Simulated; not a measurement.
# States layer by layer in 1T-ZnBr₂ under alpha-Ga₂Se₃ ferroelectric layer

The density of states of 1T-ZnBr₂ under alpha-Ga₂Se₃ ferroelectric layer, projected onto the atoms of each layer (PBE-D3(BJ), 18 × 18 k-points in the plane). Symbols along the top name the layers, the dashed line is the valence edge. The brightest or darkest 1 % of values share one colour.

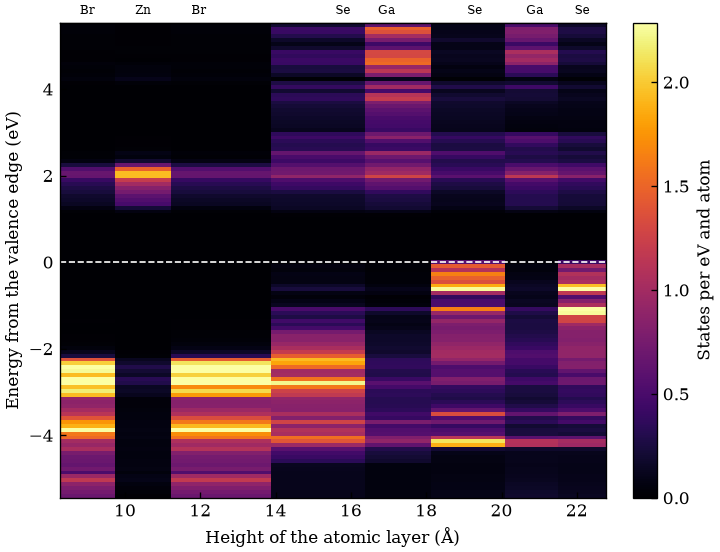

The lower sheet, 1T-ZnBr₂, has hardly any states from −2.2 to 1.5 eV, the upper one, alpha-Ga₂Se₃ ferroelectric layer, from 0.0 to 1.4 eV. One pair of edges nearly coincides, so the kind of alignment isn't certain. Both sheets share one cell in the plane, so at least one of them is strained.

Values given without a source come from calculations.

Measured cost: 83 s on 4 threads of Intel Xeon at 2.50GHz (Skylake/Cascade Lake), shared host (SCF, bands and DOS, PBE-D3(BJ), ZnGa2Se3Br2, 8 atoms, k-mesh 18×18×1, cutoff 420 eV).
